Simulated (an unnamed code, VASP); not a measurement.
# Be9Al16S9N16 (BeS(110)/AlN(11-20) interface) in two plane-wave programs, part 2 of 2

Wanted: the spread between two codes on one cell, functional and k mesh.  The cell is taken from a series of runs on this material, whose earlier steps may have relaxed or scaled it; both programs get it as it stands.

VASP 6.6.1 and the unnamed code.

So far. Step 2 (VASP: single point, PBEsol): The run ends at a pressure of -1.08 GPa, with forces up to 2.6 eV/Å.

## 3. The unnamed code: single point, PBEsol

Level of this step: the unnamed code beside VASP: Kohn-Sham DFT, plane waves, PBEsol (unnamed code).

The unnamed code runs on its default PAW (the set named soft_2) files.

The same cell, functional, mesh and smearing now go to the unnamed code, which takes its cutoff from its data sets.

input.yaml reads:

```yaml
crystal:
  lattice:
    - [14.1838, 0.0, 0.0]
    - [0.83434, 14.15924, 0.0]
    - [0.0, 0.0, 13.88411]
  atoms:
    - { symbol: Be, position: [0.41487, 0.9147, 0.00298] }
    - { symbol: S, position: [0.68752, 0.81175, 0.99953] }
    - { symbol: Be, position: [0.6268, 0.87268, 0.12403] }
    - { symbol: S, position: [0.47908, 0.85573, 0.12262] }
    - { symbol: Be, position: [0.41705, 0.91613, 0.24849] }
    - { symbol: S, position: [0.68644, 0.81248, 0.24684] }
    - { symbol: Be, position: [0.83468, 0.83397, 0.9982] }
    - { symbol: S, position: [0.10385, 0.73005, 0.99984] }
    - { symbol: Be, position: [0.0437, 0.79171, 0.125] }
    - { symbol: S, position: [0.89833, 0.77116, 0.12156] }
    - { symbol: Be, position: [0.83322, 0.83024, 0.24739] }
    - { symbol: S, position: [0.10267, 0.72927, 0.24901] }
    - { symbol: Be, position: [0.25024, 0.74919, 0.00018] }
    - { symbol: S, position: [0.52384, 0.64451, 0.00165] }
    - { symbol: Be, position: [0.45934, 0.70847, 0.12123] }
    - { symbol: S, position: [0.31276, 0.68854, 0.12211] }
    - { symbol: Be, position: [0.24959, 0.74811, 0.24674] }
    - { symbol: S, position: [0.52082, 0.64592, 0.24587] }
    - { symbol: Be, position: [0.66653, 0.66803, 0.00093] }
    - { symbol: S, position: [0.93946, 0.56157, 0.99789] }
    - { symbol: Be, position: [0.87249, 0.62689, 0.12533] }
    - { symbol: S, position: [0.72949, 0.60462, 0.12352] }
    - { symbol: Be, position: [0.6679, 0.66581, 0.24538] }
    - { symbol: S, position: [0.93723, 0.56076, 0.24729] }
    - { symbol: Be, position: [0.08423, 0.58129, 0.00014] }
    - { symbol: S, position: [0.3553, 0.47657, 0.99985] }
    - { symbol: Be, position: [0.29303, 0.5403, 0.12703] }
    - { symbol: S, position: [0.14585, 0.51969, 0.12431] }
    - { symbol: Be, position: [0.08218, 0.58224, 0.24847] }
    - { symbol: S, position: [0.35467, 0.4789, 0.24702] }
    - { symbol: Be, position: [0.50191, 0.497, 0.00132] }
    - { symbol: S, position: [0.7722, 0.39598, 0.0009] }
    - { symbol: Be, position: [0.70887, 0.45752, 0.12508] }
    - { symbol: S, position: [0.56412, 0.43863, 0.12222] }
    - { symbol: Be, position: [0.50128, 0.49646, 0.24797] }
    - { symbol: S, position: [0.77312, 0.39506, 0.24962] }
    - { symbol: Be, position: [0.91792, 0.41675, 0.00161] }
    - { symbol: S, position: [0.18808, 0.31227, 0.00224] }
    - { symbol: Be, position: [0.12728, 0.37196, 0.12317] }
    - { symbol: S, position: [0.97969, 0.3539, 0.12342] }
    - { symbol: Be, position: [0.91516, 0.41573, 0.24738] }
    - { symbol: S, position: [0.18908, 0.31324, 0.24789] }
    - { symbol: Be, position: [0.33386, 0.33502, 0.99916] }
    - { symbol: S, position: [0.60666, 0.2296, 0.00189] }
    - { symbol: Be, position: [0.5398, 0.29136, 0.12312] }
    - { symbol: S, position: [0.39676, 0.26957, 0.12453] }
    - { symbol: Be, position: [0.33501, 0.33081, 0.24811] }
    - { symbol: S, position: [0.60523, 0.22813, 0.25058] }
    - { symbol: Be, position: [0.75087, 0.24942, 0.0008] }
    - { symbol: S, position: [0.0179, 0.14273, 0.00111] }
    - { symbol: Be, position: [0.95656, 0.20837, 0.12411] }
    - { symbol: S, position: [0.81184, 0.18689, 0.1256] }
    - { symbol: Be, position: [0.75136, 0.25087, 0.24836] }
    - { symbol: S, position: [0.02322, 0.14624, 0.24744] }
    - { symbol: Be, position: [0.16664, 0.16525, 0.99953] }
    - { symbol: S, position: [0.4388, 0.06118, 0.9999] }
    - { symbol: Be, position: [0.37646, 0.12687, 0.12177] }
    - { symbol: S, position: [0.22916, 0.10418, 0.12215] }
    - { symbol: Be, position: [0.1665, 0.16603, 0.24897] }
    - { symbol: S, position: [0.43647, 0.06302, 0.24753] }
    - { symbol: Be, position: [0.5847, 0.08237, 0.99897] }
    - { symbol: S, position: [0.8521, 0.97867, 0.99845] }
    - { symbol: Be, position: [0.79103, 0.04081, 0.12402] }
    - { symbol: S, position: [0.64792, 0.01789, 0.12377] }
    - { symbol: Be, position: [0.58422, 0.08172, 0.2494] }
    - { symbol: S, position: [0.85387, 0.9778, 0.24701] }
    - { symbol: Be, position: [0.00255, 0.00197, 0.00066] }
    - { symbol: S, position: [0.27187, 0.89572, 0.99864] }
    - { symbol: Be, position: [0.20791, 0.95767, 0.12333] }
    - { symbol: S, position: [0.06283, 0.93888, 0.12266] }
    - { symbol: Be, position: [0.00274, 0.00145, 0.24605] }
    - { symbol: S, position: [0.27055, 0.89345, 0.24932] }
    - { symbol: Al, position: [0.29947, 0.73905, 0.44977] }
    - { symbol: "N", position: [0.43611, 0.43583, 0.45339] }
    - { symbol: Al, position: [0.34196, 0.53013, 0.44847] }
    - { symbol: "N", position: [0.39314, 0.64607, 0.44966] }
    - { symbol: Al, position: [0.17264, 0.61536, 0.56774] }
    - { symbol: "N", position: [0.30979, 0.31313, 0.56788] }
    - { symbol: Al, position: [0.21639, 0.40597, 0.56692] }
    - { symbol: "N", position: [0.26698, 0.51956, 0.56599] }
    - { symbol: Al, position: [0.29935, 0.73886, 0.68295] }
    - { symbol: "N", position: [0.43409, 0.43644, 0.68146] }
    - { symbol: Al, position: [0.33954, 0.53176, 0.68341] }
    - { symbol: "N", position: [0.39289, 0.64568, 0.68106] }
    - { symbol: Al, position: [0.17252, 0.61494, 0.79619] }
    - { symbol: "N", position: [0.31048, 0.31118, 0.79696] }
    - { symbol: Al, position: [0.21567, 0.40537, 0.79351] }
    - { symbol: "N", position: [0.2683, 0.51746, 0.79465] }
    - { symbol: Al, position: [0.7966, 0.74116, 0.45247] }
    - { symbol: "N", position: [0.93654, 0.43759, 0.44996] }
    - { symbol: Al, position: [0.84031, 0.53244, 0.45195] }
    - { symbol: "N", position: [0.89025, 0.64362, 0.45079] }
    - { symbol: Al, position: [0.67445, 0.61584, 0.56726] }
    - { symbol: "N", position: [0.80999, 0.31088, 0.56805] }
    - { symbol: Al, position: [0.71726, 0.40731, 0.5665] }
    - { symbol: "N", position: [0.76887, 0.52094, 0.56718] }
    - { symbol: Al, position: [0.80078, 0.7392, 0.68268] }
    - { symbol: "N", position: [0.93641, 0.43719, 0.68337] }
    - { symbol: Al, position: [0.83843, 0.53128, 0.6837] }
    - { symbol: "N", position: [0.89208, 0.6435, 0.68174] }
    - { symbol: Al, position: [0.67361, 0.6149, 0.79694] }
    - { symbol: "N", position: [0.81026, 0.31153, 0.79574] }
    - { symbol: Al, position: [0.71491, 0.4084, 0.79742] }
    - { symbol: "N", position: [0.76751, 0.51819, 0.79434] }
    - { symbol: Al, position: [0.04711, 0.48983, 0.45286] }
    - { symbol: "N", position: [0.18613, 0.18404, 0.45227] }
    - { symbol: Al, position: [0.09077, 0.28287, 0.45084] }
    - { symbol: "N", position: [0.14182, 0.39425, 0.45167] }
    - { symbol: Al, position: [0.9251, 0.36269, 0.56519] }
    - { symbol: "N", position: [0.05929, 0.06127, 0.56809] }
    - { symbol: Al, position: [0.96775, 0.15563, 0.56848] }
    - { symbol: "N", position: [0.01762, 0.26986, 0.5654] }
    - { symbol: Al, position: [0.04801, 0.4905, 0.68188] }
    - { symbol: "N", position: [0.18454, 0.18561, 0.68033] }
    - { symbol: Al, position: [0.0912, 0.28016, 0.68072] }
    - { symbol: "N", position: [0.14494, 0.39643, 0.6818] }
    - { symbol: Al, position: [0.92315, 0.36622, 0.79644] }
    - { symbol: "N", position: [0.05898, 0.06071, 0.79797] }
    - { symbol: Al, position: [0.96388, 0.15542, 0.798] }
    - { symbol: "N", position: [0.01997, 0.26998, 0.79666] }
    - { symbol: Al, position: [0.29723, 0.24067, 0.44913] }
    - { symbol: "N", position: [0.43465, 0.93694, 0.45366] }
    - { symbol: Al, position: [0.33905, 0.0329, 0.4546] }
    - { symbol: "N", position: [0.39407, 0.14667, 0.45109] }
    - { symbol: Al, position: [0.17213, 0.11246, 0.56688] }
    - { symbol: "N", position: [0.31096, 0.8092, 0.56771] }
    - { symbol: Al, position: [0.21365, 0.90777, 0.56891] }
    - { symbol: "N", position: [0.26873, 0.02005, 0.56719] }
    - { symbol: Al, position: [0.29842, 0.24014, 0.6829] }
    - { symbol: "N", position: [0.43773, 0.93679, 0.68113] }
    - { symbol: Al, position: [0.34257, 0.03243, 0.67999] }
    - { symbol: "N", position: [0.39418, 0.14289, 0.68253] }
    - { symbol: Al, position: [0.17398, 0.11196, 0.79418] }
    - { symbol: "N", position: [0.31091, 0.81015, 0.79728] }
    - { symbol: Al, position: [0.21546, 0.90781, 0.79764] }
    - { symbol: "N", position: [0.26874, 0.01728, 0.79577] }
    - { symbol: Al, position: [0.54861, 0.492, 0.45189] }
    - { symbol: "N", position: [0.6842, 0.19107, 0.45035] }
    - { symbol: Al, position: [0.58829, 0.2813, 0.45372] }
    - { symbol: "N", position: [0.64514, 0.39544, 0.45325] }
    - { symbol: Al, position: [0.41972, 0.36359, 0.56668] }
    - { symbol: "N", position: [0.56167, 0.06131, 0.56676] }
    - { symbol: Al, position: [0.46543, 0.15681, 0.56819] }
    - { symbol: "N", position: [0.51783, 0.26934, 0.56673] }
    - { symbol: Al, position: [0.54699, 0.4893, 0.68106] }
    - { symbol: "N", position: [0.68633, 0.18573, 0.68244] }
    - { symbol: Al, position: [0.59232, 0.28199, 0.68048] }
    - { symbol: "N", position: [0.64269, 0.39529, 0.68293] }
    - { symbol: Al, position: [0.42113, 0.36467, 0.79856] }
    - { symbol: "N", position: [0.56012, 0.0624, 0.79716] }
    - { symbol: Al, position: [0.4645, 0.15732, 0.79799] }
    - { symbol: "N", position: [0.51725, 0.26914, 0.79814] }
    - { symbol: Al, position: [0.79658, 0.2375, 0.45061] }
    - { symbol: "N", position: [0.93543, 0.93602, 0.44999] }
    - { symbol: Al, position: [0.84086, 0.03193, 0.45191] }
    - { symbol: "N", position: [0.89454, 0.14412, 0.44828] }
    - { symbol: Al, position: [0.67255, 0.11424, 0.56807] }
    - { symbol: "N", position: [0.80976, 0.81072, 0.56704] }
    - { symbol: Al, position: [0.71385, 0.91029, 0.56874] }
    - { symbol: "N", position: [0.76851, 0.02017, 0.56813] }
    - { symbol: Al, position: [0.79829, 0.24071, 0.68208] }
    - { symbol: "N", position: [0.9346, 0.93397, 0.68223] }
    - { symbol: Al, position: [0.83936, 0.03188, 0.68164] }
    - { symbol: "N", position: [0.89354, 0.14375, 0.68405] }
    - { symbol: Al, position: [0.67528, 0.11467, 0.79642] }
    - { symbol: "N", position: [0.81095, 0.80971, 0.79468] }
    - { symbol: Al, position: [0.71196, 0.90603, 0.79576] }
    - { symbol: "N", position: [0.76921, 0.02097, 0.79937] }
    - { symbol: Al, position: [0.04516, 0.99005, 0.45013] }
    - { symbol: "N", position: [0.1867, 0.68844, 0.45061] }
    - { symbol: Al, position: [0.08832, 0.78198, 0.44925] }
    - { symbol: "N", position: [0.14373, 0.89438, 0.45201] }
    - { symbol: Al, position: [0.92157, 0.8632, 0.56501] }
    - { symbol: "N", position: [0.06224, 0.56272, 0.56571] }
    - { symbol: Al, position: [0.96501, 0.65623, 0.56432] }
    - { symbol: "N", position: [0.01833, 0.77027, 0.56501] }
    - { symbol: Al, position: [0.0481, 0.98856, 0.6824] }
    - { symbol: "N", position: [0.18576, 0.68596, 0.6803] }
    - { symbol: Al, position: [0.08888, 0.78135, 0.68227] }
    - { symbol: "N", position: [0.14397, 0.89506, 0.68236] }
    - { symbol: Al, position: [0.92564, 0.86407, 0.79787] }
    - { symbol: "N", position: [0.05565, 0.56038, 0.79671] }
    - { symbol: Al, position: [0.96507, 0.65575, 0.7981] }
    - { symbol: "N", position: [0.01984, 0.77012, 0.79735] }
    - { symbol: Al, position: [0.54688, 0.99052, 0.4524] }
    - { symbol: "N", position: [0.68393, 0.68791, 0.45128] }
    - { symbol: Al, position: [0.5901, 0.78304, 0.45519] }
    - { symbol: "N", position: [0.64668, 0.89472, 0.45351] }
    - { symbol: Al, position: [0.42336, 0.86488, 0.56888] }
    - { symbol: "N", position: [0.55928, 0.56073, 0.56752] }
    - { symbol: Al, position: [0.46415, 0.65793, 0.56507] }
    - { symbol: "N", position: [0.51844, 0.76843, 0.56604] }
    - { symbol: Al, position: [0.54617, 0.99128, 0.68276] }
    - { symbol: "N", position: [0.68369, 0.68832, 0.68242] }
    - { symbol: Al, position: [0.58884, 0.78188, 0.68238] }
    - { symbol: "N", position: [0.64219, 0.89525, 0.68323] }
    - { symbol: Al, position: [0.42265, 0.86614, 0.79711] }
    - { symbol: "N", position: [0.55811, 0.56141, 0.79728] }
    - { symbol: Al, position: [0.46636, 0.65793, 0.79812] }
    - { symbol: "N", position: [0.51906, 0.76917, 0.79803] }
kpoints:
  mp_grid: { grid: [1, 1, 1] }
hamiltonian:
  xc: pbesol
scf:
  occupations: { method: fermi_dirac, width: 0.025 }
output:
  forces: true
```

On the command line:

```console
> dft run input.yaml --threads 4 --pin off --max-ram 15872MiB --backend cpu --events-out ev --progress --plain --runs-dir out
```

Numbers of over 12 decimals in the logs are rounded to 6 here.

What it wrote:

```text
Engine: dft, aarch64-unknown-linux-gnu
Pseudopotentials: kind: paw
Pseudopotential: Be, paw, valence charge 2, recommended cutoff 420 eV (normal), Be.paw
Pseudopotential: S, paw, valence charge 6, recommended cutoff 420 eV (normal), S.paw
Pseudopotential: Al, paw, valence charge 3, recommended cutoff 420 eV (normal), Al.paw
Pseudopotential: N, paw, valence charge 5, recommended cutoff 420 eV (normal), N.paw
Functional definition: PBEsol
  exchange = pbesol_x
  correlation = pbesol_c
Crystal: 200 atoms, lattice volume = 2788.371 Å³
Basis set: ecut = 420 eV, 54493 PW (Γ), exchange–correlation on 192×192×192 points (8 copies of the dense FFT grid, shifted against one another)
Bands: 600, of which v1, the nominal top of the filled ones, is band 400 counted from 1 (399 counted from 0)
Symmetry: 1 space group operations
Space group: P1 (ITA 1), of the structure as read, at distance tolerance 1.4e-4 Å
k-points: 1
Non-local potential: Be, projectors of the file, l = 0: 2, l = 1: 2, l = 2: 1
Non-local potential: S, projectors of the file, l = 0: 2, l = 1: 2, l = 2: 2
Non-local potential: Al, projectors of the file, l = 0: 2, l = 1: 2, l = 2: 1
Non-local potential: N, projectors of the file, l = 0: 2, l = 1: 2, l = 2: 1
PAW form: soft (Blöchl's): semilocal exchange-correlation on the pseudo side does not see the compensation charge
PAW frozen core: Be, regenerated for the run's functional, and the local potential with it (the file was generated under x = pbe(κ = 0.804, μ = 0.219515), c = pbe(β = 0.066725))
PAW frozen core: S, regenerated for the run's functional, and the local potential with it (the file was generated under x = pbe(κ = 0.804, μ = 0.219515), c = pbe(β = 0.066725))
PAW frozen core: Al, regenerated for the run's functional, and the local potential with it (the file was generated under x = pbe(κ = 0.804, μ = 0.219515), c = pbe(β = 0.066725))
PAW frozen core: N, regenerated for the run's functional, and the local potential with it (the file was generated under x = pbe(κ = 0.804, μ = 0.219515), c = pbe(β = 0.066725))
PAW one-centre angular grid: Be, 110 points (default); XC on 64 Gauss nodes
PAW one-centre angular grid: S, 110 points (default); XC on 64 Gauss nodes
PAW one-centre angular grid: Al, 110 points (default); XC on 64 Gauss nodes
PAW one-centre angular grid: N, 110 points (default); XC on 64 Gauss nodes
Initial density: superposition of atomic densities (neutral atoms: chi_scale 0, normalization atom), corrected by the library's trained network
Initial wavefunctions: pseudopotential atomic-orbital guess
Functional: x = pbesol(κ = 0.804, μ = 0.123457), c = pbesol(β = 0.046)
SCF iter   1: F=—  HF=-93065.051907 eV  |F-HF|=—  |Δ(HF+E_count)|=         —  Δρ=7.86e-3  dr2=2.41e0  ethr=1.77e-3  ⟨swp⟩=6.0  Hψ=2745  notcnv=0  defer=145
preconditioner: auto → Resta (q_TF=auto, 2.216 Å⁻¹)  ε∞=4.4  [insulator: Δε(μ)=0.954 eV  Ē_g=10.813 eV  σ=0.025 eV  W_gap=1.00  n_scr=484 (ndim 8)  ℏωp=19.9 eV  f_vac=0.005  D(μ)=0.00/eV (n_scr^D=0)  ε∞_Penn≈4.4]
SCF iter   2: F=—  HF=-93064.508406 eV  |F-HF|=—  |Δ(HF+E_count)|=   5.44e-1  Δρ=3.03e-3  dr2=5.29e-1  ethr=3.01e-4  ⟨swp⟩=3.0  Hψ=1057  notcnv=0  defer=187
SCF iter   3: F=—  HF=-93064.394247 eV  |F-HF|=—  |Δ(HF+E_count)|=   1.14e-1  Δρ=8.29e-4  dr2=5.44e-2  ethr=6.61e-5  ⟨swp⟩=3.0  Hψ=815  notcnv=0  defer=52
automatic band count: iteration 3 solves 464 bands in place of 600: the levels show a gap, and the empty bands left out lie too high to hold charge; the band table lists the bands solved (type scf.n_extra_bands for more)
SCF iter   4: F=—  HF=-93064.384184 eV  |F-HF|=—  |Δ(HF+E_count)|=   1.01e-2  Δρ=2.71e-4  dr2=3.45e-3  ethr=6.80e-6  ⟨swp⟩=2.0  Hψ=584  notcnv=0  defer=52
SCF iter   5: F=—  HF=-93064.383713 eV  |F-HF|=—  |Δ(HF+E_count)|=   4.71e-4  Δρ=7.43e-5  dr2=3.12e-4  ethr=4.31e-7  ⟨swp⟩=2.0  Hψ=749  notcnv=0  defer=52
SCF iter   6: F=—  HF=-93064.383691 eV  |F-HF|=—  |Δ(HF+E_count)|=   2.17e-5  Δρ=2.21e-5  dr2=2.26e-5  ethr=3.90e-8  ⟨swp⟩=2.0  Hψ=670  notcnv=0  defer=52
SCF iter   7: F=—  HF=-93064.388418 eV  |F-HF|=—  |Δ(HF+E_count)|=   4.73e-3  Δρ=6.90e-6  dr2=2.03e-6  ethr=2.82e-9  ⟨swp⟩=2.0  Hψ=864  notcnv=0  defer=52
SCF iter   8: F=—  HF=-93064.388419 eV  |F-HF|=—  |Δ(HF+E_count)|=   3.65e-7  Δρ=1.96e-6  dr2=1.46e-7  ethr=2.54e-10  ⟨swp⟩=2.0  Hψ=789  notcnv=0  defer=52
SCF iter   9: F=-93064.388419 eV  HF=-93064.388419 eV  |F-HF|=6.34e-9  |Δ(HF+E_count)|=   3.50e-8  Δρ=7.75e-7  dr2=1.92e-8  ethr=1.25e-11  ⟨swp⟩=3.0  Hψ=1268  notcnv=0
SCF 1 converged in 9 iterations: F = -93064.388419 eV  dr2 = 1.92e-8
  greatest PAW one-centre occupation: 0.849 electrons in one spin orbital (limit 2), on the S atom at site 5 (counted from 0), in its partial waves of l = 0
SCF converged after 9 iterations
Free energy (F): -93064.388419 eV
[...]
atom  36  S      0.45063660    -0.49963132     0.85219338
  atom  37  Be    -0.91266333     1.04599253     1.29930090
  atom  38  S      0.55782683    -0.55803958    -1.33480597
  atom  39  Be     0.10042767     0.01373539     0.10342431
  atom  40  S      0.48195095    -0.55341120     0.10630618
  atom  41  Be    -0.53959155     1.02193200    -0.44651424
  atom  42  S      0.66198348    -1.10749681     0.73426713
  atom  43  Be    -1.10492391     0.45519816     0.73640084
  atom  44  S      0.76542770    -0.99295015    -0.84631389
  atom  45  Be     0.76600813    -0.36038736     0.33285309
  atom  46  S      0.27730100    -0.12094817    -0.14238566
  atom  47  Be    -0.86635102     1.25506030    -1.30469536
  atom  48  S     -0.00778901    -0.19287551     0.47519417
  atom  49  Be    -0.76208193     1.19767112     0.93054167
  atom  50  S      0.50716519     0.12255871    -0.71595639
  atom  51  Be     0.38442659    -0.36368003    -0.03397298
  atom  52  S      0.48691555    -0.44488963    -0.07122271
  atom  53  Be    -1.23225901     0.70137915    -1.13115738
  atom  54  S      0.58806731    -0.57004541     0.98527852
  atom  55  Be    -1.07376057     1.13972915     1.44038892
  atom  56  S      0.44888326    -0.26454802    -1.04414100
  atom  57  Be     0.16516642    -0.70613259     0.04627848
  atom  58  S      0.52412763    -0.46790051     0.14980782
  atom  59  Be    -0.63196782     1.07362448    -0.56848286
[...]
atom 193  Al     1.83122411     0.97639838     0.53626639
  atom 194  N      0.19935691    -0.90576621     0.36675420
  atom 195  Al    -0.85797979    -0.26530886     0.45830604
  atom 196  N      0.44958297     0.48321776     0.10751040
  atom 197  Al     0.46571808    -1.14766476    -1.67737547
  atom 198  N     -0.11511585    -0.64047852     0.16642979
  atom 199  Al     0.15403238    -0.43535848    -0.69486312
  atom 200  N     -0.09408877     1.85647996    -0.11249120
  max |Σ_I F_I| component: 1.05e-4 eV/Å
```

Run time: 48 s. Hardware: 4 threads of Arm Neoverse V1, shared host; peak memory 4.2 GiB.

## 4. Comparison

Known differences besides the PAW data sets themselves: the cutoff is 420 eV in the unnamed code and 520 eV in VASP (PREC = Accurate, projectors in real space); the unnamed code makes its cores anew for this functional, VASP keeps those of its PBE data sets; VASP leaves aspherical gradient terms in its spheres out (LASPH is not set), the unnamed code keeps them. Total energies have different zeros and are not compared.

Compared:

```csv
quantity,unnamed code,VASP,difference
gap on the k mesh (eV),0.749,0.743,+0.006
```

Forces on 10 of the 200 atoms, picked by the larger force of the two programs (eV/Å; atoms numbered as in POSCAR):

```csv
atom,"unnamed code x, y, z","VASP x, y, z"
Al75,"1.568, 1.034, -1.107","1.582, 1.050, -1.107"
Al92,"-2.077, -0.122, -0.875","-2.094, -0.123, -0.875"
Al102,"-1.650, -1.151, 0.898","-1.666, -1.168, 0.900"
Al105,"0.523, -1.212, 1.875","0.526, -1.198, 1.868"
Al107,"2.176, 1.457, -0.138","2.196, 1.470, -0.135"
Al111,"1.137, -0.418, -1.880","1.152, -0.396, -1.877"
Al113,"1.269, -0.154, 2.161","1.295, -0.133, 2.161"
Al121,"1.374, -0.747, 2.029","1.398, -0.722, 2.032"
Al133,"1.831, 0.976, 0.536","1.855, 0.990, 0.533"
N139,"-1.140, -1.871, -0.646","-1.160, -1.894, -0.642"
```

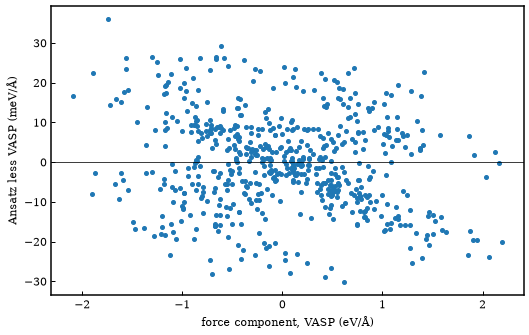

Difference of the force components against their size.

The forces differ by 12 meV/Å r.m.s., which is 1.5 % of the r.m.s. force of 0.81 eV/Å (both taken over all components).

## 5. Outcome

```json
{
 "r.m.s. force difference (single point, PBEsol)": "1.5 % of the r.m.s. force"
}
```

**Reading.** The r.m.s. force difference is 1.5 % of the r.m.s. force (single point, PBEsol), within the 3 % picked in this series as the mark of a large difference. How closely two codes agree says nothing of how well the functional describes the real material.

[Lines on the potential files, build, host, timing and source positions are cut from VASP's logs without a mark.]

[Logs are printed without paths, hosts, clocks, repeated set-up lines and the standing remarks that a program may print on its own settings, such as how far it seeks lower states.]

[Hosts, paths, dates, database ids (printed as entryN), source tags and the programs' standing remarks are cut or masked in the printed files.]
